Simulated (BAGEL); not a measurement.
# A workflow on FGeHO (SMILES [OH][Ge][F])

We compute a single-point energy (HF/6-31G*), then energy and gradient (CASSCF(2,2)/6-31G*) of FGeHO. 

Program for the calculation: BAGEL 1.2.2.

## Step 1: Starting point

FGeHO has 4 atoms, charge 0, and is taken as a singlet. As SMILES, `[OH][Ge][F]`. The shape is that of a PBE0-D4/def2-TZVP optimisation.

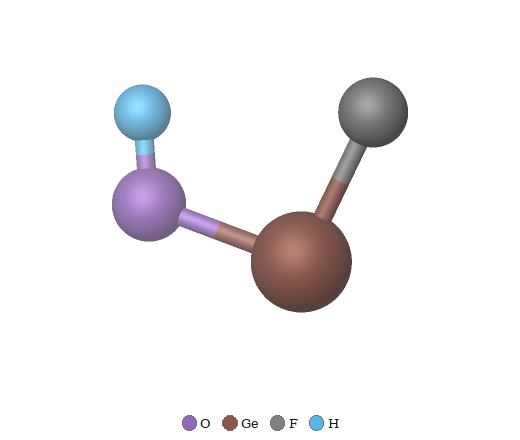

The structure, seen from a chosen angle (oxygen purple, germanium brown, fluorine grey, hydrogen blue).

## Step 2: A single-point energy at HF/6-31G(d) (density fitting with svp-jkfit, spherical functions) (run 1)

File job.json:

```json
{ "bagel" : [

{
  "title" : "molecule",
  "basis" : "6-31gs.json",
  "df_basis" : "svp-jkfit",
  "angstrom" : true,
  "geometry" : [
    { "atom" : "O", "xyz" : [   -0.819700,    0.539200,   -0.381100 ] },
    { "atom" : "Ge", "xyz" : [   -0.389900,   -0.693000,    0.815800 ] },
    { "atom" : "F", "xyz" : [    1.336900,   -0.758800,    0.447800 ] },
    { "atom" : "H", "xyz" : [   -0.071800,    0.852400,   -0.902700 ] }
  ]
},
{
  "title" : "hf"
},
{
  "title" : "print",
  "file" : "orbitals.molden",
  "orbitals" : true
}

]}
```

The basis set 6-31G* is read from a file made from the Basis Set Exchange's data (not shown).

Command:

```
$ BAGEL_NUM_THREADS=1 BAGEL job.json > job.out
```

Output:

```text
* using 1 threads per process

  ===============================================================
  ===============================================================

  *** Geometry ***

  { "atom" : "O", "xyz" : [     -1.549009,      1.018940,     -0.720175 ] },
  { "atom" : "Ge", "xyz" : [     -0.736804,     -1.309580,      1.541639 ] },
  { "atom" : "F", "xyz" : [      2.526375,     -1.433924,      0.846219 ] },
  { "atom" : "H", "xyz" : [     -0.135682,      1.610803,     -1.705856 ] },

  Number of auxiliary basis functions:      438

  Since a DF basis is specified, we compute 2- and 3-index integrals:
    o Being stored without compression. Storage requirement is 0.013 GB

  Number of basis functions:       62
  Number of electrons      :       50

    * METHOD: MOLECULE                             0.13

  *** RHF ***

  === Nuclear Repulsion ===
   190.6711972541

      * DIIS with orbital gradients will be used.

  === RHF iteration (6-31gs.json) ===
      0      -2249.72795561          0.02978277           0.04
      1      -2249.86892361          0.02298845           0.03
      2      -2250.01111560          0.00144580           0.03
      3      -2250.01230495          0.00069822           0.03
      4      -2250.01248991          0.00017291           0.03
      5      -2250.01251507          0.00006192           0.03
      6      -2250.01251780          0.00003105           0.03
      7      -2250.01251838          0.00000741           0.03
      8      -2250.01251841          0.00000341           0.03
      9      -2250.01251842          0.00000120           0.03
     10      -2250.01251842          0.00000048           0.03
     11      -2250.01251842          0.00000023           0.03
     12      -2250.01251842          0.00000009           0.03
     13      -2250.01251842          0.00000004           0.03
     14      -2250.01251842          0.00000002           0.03
     15      -2250.01251842          0.00000001           0.03
    * SCF iteration converged.

    * Permanent dipole moment:
           (    0.155218,     0.052644,    -0.095065) a.u.

    * METHOD: HF                                   0.61

    * METHOD: PRINT                                0.00

  ===============================================================
```

Run time: 1 s. Hardware: 1 thread of Intel Xeon 6975P-C (Granite Rapids), shared host.

## Step 3: Energy and forces at CASSCF(2,2)/6-31G(d) (density fitting with svp-jkfit, spherical functions, 2 states averaged) (run 2)

File input.json:

```json
{ "bagel" : [

{
  "title" : "molecule",
  "basis" : "6-31gs.json",
  "df_basis" : "svp-jkfit",
  "angstrom" : true,
  "geometry" : [
    { "atom" : "O", "xyz" : [   -0.819700,    0.539200,   -0.381100 ] },
    { "atom" : "Ge", "xyz" : [   -0.389900,   -0.693000,    0.815800 ] },
    { "atom" : "F", "xyz" : [    1.336900,   -0.758800,    0.447800 ] },
    { "atom" : "H", "xyz" : [   -0.071800,    0.852400,   -0.902700 ] }
  ]
},
{ "title" : "hf", "charge" : 0 },
{
  "title" : "force",
  "target" : 0,
  "method" : [
    {
      "title" : "casscf",
      "nstate" : 2,
      "nact" : 2,
      "nclosed" : 24,
      "charge" : 0,
      "active" : [24, 26],
      "maxiter" : 200,
      "natocc" : true
    }
  ]
}

]}
```

The basis set 6-31G* is read from a file made from the Basis Set Exchange's data (not shown).

Command:

```
$ BAGEL_NUM_THREADS=1 BAGEL input.json > input.out
```

Output:

```text
* using 1 threads per process

  ===============================================================
  ===============================================================

  *** Geometry ***

  { "atom" : "O", "xyz" : [     -1.549009,      1.018940,     -0.720175 ] },
  { "atom" : "Ge", "xyz" : [     -0.736804,     -1.309580,      1.541639 ] },
  { "atom" : "F", "xyz" : [      2.526375,     -1.433924,      0.846219 ] },
  { "atom" : "H", "xyz" : [     -0.135682,      1.610803,     -1.705856 ] },

  Number of auxiliary basis functions:      438

  Since a DF basis is specified, we compute 2- and 3-index integrals:
    o Being stored without compression. Storage requirement is 0.013 GB

  Number of basis functions:       62
  Number of electrons      :       50

    * METHOD: MOLECULE                             0.13

  *** RHF ***

  === Nuclear Repulsion ===
   190.6711972541

      * DIIS with orbital gradients will be used.

  === RHF iteration (6-31gs.json) ===
      0      -2249.72795561          0.02978277           0.03
      1      -2249.86892361          0.02298845           0.03
      2      -2250.01111560          0.00144580           0.03
[... 12 lines of this table left out ...]
     15      -2250.01251842          0.00000001           0.03
    * SCF iteration converged.

    * Permanent dipole moment:
           (    0.155218,     0.052644,    -0.095065) a.u.

    * METHOD: HF                                   0.58

  The gradients will be computed analytically.
  ---------------------------
      CASSCF calculation
  ---------------------------

    ==== Active orbitals : =====
         Orbital 24
         Orbital 26
    ============================

    * nstate   :      2
    * nclosed  :     24
    * nact     :      2
    * nvirt    :     36
  === CASSCF iteration (6-31gs.json) ===

    * Using the second-order algorithm

      0  0     -2250.01354824     1.63e-02      0.01
      0  1     -2249.68911918     0.00e+00      0.01

[... 10 lines of this table left out ...]
      4  1     -2249.74679821     0.00e+00      0.13

    * Second-order optimization converged. *

     guess   0:   closed 1.                   open ..
     guess   1:   closed ..                   open 11

  === FCI iteration ===

      0  0     -2250.00022444     4.00e-03      0.00
      0  1     -2249.74679162     1.10e-03      0.00

      1  0 *   -2250.00028961     3.04e-16      0.00
      1  1 *   -2249.74679821     3.25e-16      0.00

     * ci vector, state   0, <S^2> = 0.0000
       2.     0.9381222026
       ba     0.2448065974
       ab     0.2448065974

     * ci vector, state   1, <S^2> = 0.0000
       ab     0.6633775168
       ba     0.6633775168
       2.    -0.3461957913
    * Permanent dipole moment: Unrelaxed
           (    0.072360,     0.166241,    -0.194399) a.u.

  === CASSCF Z-vector iteration ===

         0      0.0009188782     0.0232083402      0.06
         1      0.0005994537     0.0253213073      0.06
         2      0.0005503983     0.0134224163      0.06
[... 12 lines of this table left out ...]
        15      0.0000000054     0.0000000040      0.06
    * Permanent dipole moment: Relaxed
           (    0.175647,    -0.051299,     0.009948) a.u.

  * Nuclear energy gradient

    o Atom   0
        x         -0.0150815634
        y          0.0036131171
        z          0.0000014247
    o Atom   1
        x         -0.0059630140
        y         -0.0045171524
        z          0.0062948347
    o Atom   2
        x          0.0115194766
        y         -0.0023823780
        z         -0.0003928614
    o Atom   3
        x          0.0095251011
        y          0.0032864136
        z         -0.0059033981
  * Gradient computed with                              1.86

    * METHOD: FORCE                                2.56

  ===============================================================
```

It took 3.6 s on 1 thread of Intel Xeon 6975P-C (Granite Rapids), shared host.

## Step 4: Summary of results

| quantity | value |
| --- | --- |
| run 1, HF/6-31G*: total energy | -2250.01252 Eh |
| run 1, HF/6-31G*: dipole moment | 0.48 D |
| run 1, HF/6-31G*: HOMO energy | -10.97 eV |
| run 1, HF/6-31G*: LUMO energy | 1.05 eV |
| run 1, HF/6-31G*: HOMO–LUMO gap | 12.02 eV |
| run 2, CASSCF(2,2)/6-31G*: energy of the lowest of 2 roots | -2250.00029 Eh |
| run 2, CASSCF(2,2)/6-31G*: dipole moment (lowest root) | 0.47 D |
| run 2, CASSCF(2,2)/6-31G*: largest force on an atom | 0.797 eV/Å |
| run 2, CASSCF(2,2)/6-31G*: lowest excitation energy within this active space | 6.90 eV |

In words: The largest force (run 2, CASSCF(2,2)/6-31G*) is 0.80 eV/Å: the shape isn't a stationary point for this species at this level.
